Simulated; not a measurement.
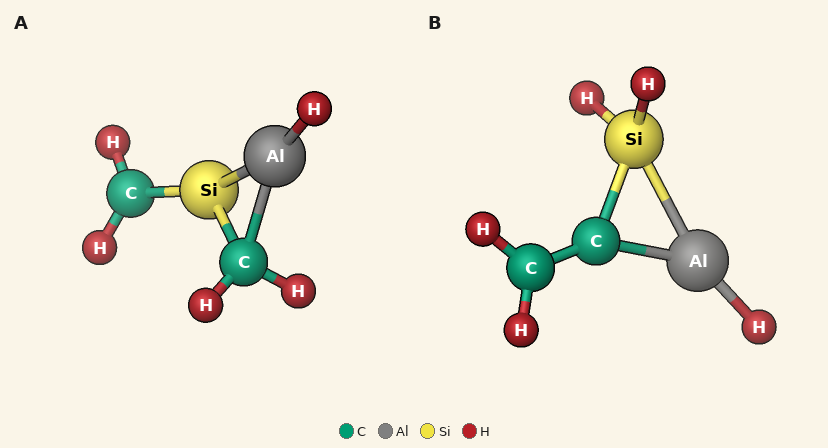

2 stationary structures of one formula. Geometries: PBE0-D4/def2-TZVP. Electronic energies: PBE0-D4/def2-TZVP, without zero-point energy. No frequency run is at hand to confirm each as a minimum. Each is one conformer, not always the lowest.

**Which is lowest in energy, and by how much?**

B is lowest; A lies 3.8 kcal/mol above it.

Time and hardware: of two timed runs behind this (inputs of 9 atoms), the shorter took 39 s of wall time and the longer 1.9 min, on 2 threads of Arm Neoverse V1. The hosts were shared, so the times are rough. The program was a development build.
